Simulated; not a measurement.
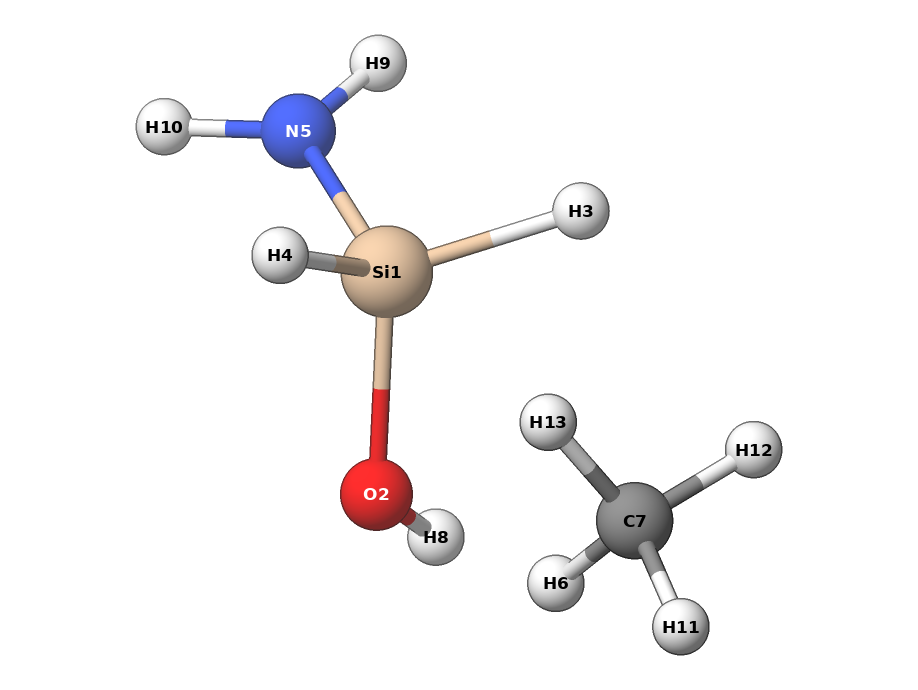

The atoms are numbered. Computed geometry: PBE0-D4/def2-TZVP optimisation. No frequency run is at hand to confirm it as a minimum.

Q: Describe the coordination of atom 5.

A: N5 has 3 neighbours (Si1 at 1.71, H9 at 1.00, H10 at 1.01 Å); the arrangement is trigonal planar.

Q: How are the neighbours of atom 1 arranged?

A: Si1 has 4 neighbours (O2 at 1.65, H3 at 1.49, H4 at 1.48, N5 at 1.71 Å); the arrangement is tetrahedral.

Q: What is the geometry at C7?

A: C7 has 4 neighbours (H6 at 1.09, H11 at 1.09, H12 at 1.09, H13 at 1.09 Å); the arrangement is tetrahedral.

Q: What is the geometry at O2?

A: O2 has 2 neighbours (Si1 at 1.65, H8 at 0.96 Å); the arrangement is bent.

Time and hardware: a run of the PBE0-D4/def2-TZVP calculation behind this (13 atoms in its input) took 2.9 min of wall time on 4 threads of Arm Neoverse V1. The host was shared, and the program was a development build.
